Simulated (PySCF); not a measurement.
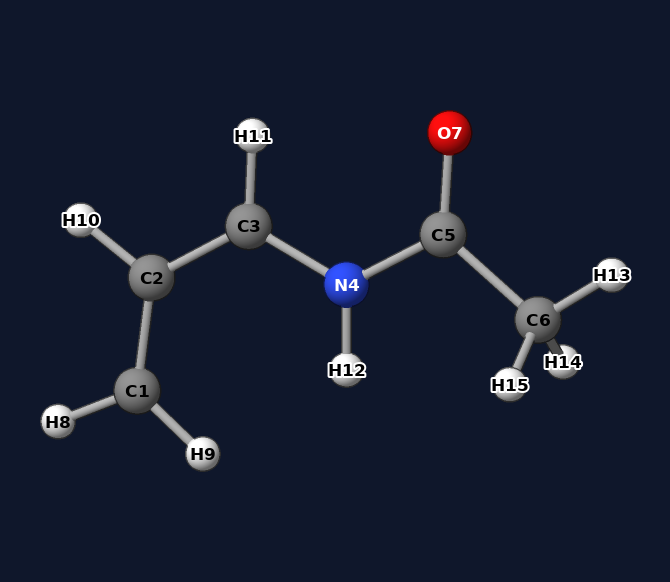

The questions are on Mulliken spin populations. The species is neutral and a spin doublet. Computed geometry: GFN2-xTB optimisation. No frequency run is at hand to confirm it as a minimum. Method: UKS B3LYP, pcH-1 on C H N O, non-relativistic (PySCF 2.14.0).

Give the Mulliken spin populations atom by atom.

```tsv
atom	value (e)
C1	0.61
C2	−0.23
C3	0.58
N4	0.03
C5	0.03
C6	0.00
O7	0.06
H8	−0.03
H9	−0.02
H10	0.01
H11	−0.03
H12	0.00
H13	0.00
H14	0.00
H15	0.00
```

Mulliken values depend strongly on the basis set.

Cost: the PySCF run behind this (15 atoms in its input) took 76 s of wall time on one thread of Arm Neoverse N1, with a peak memory of 0.91 GiB. The host was shared, so the time is rough.
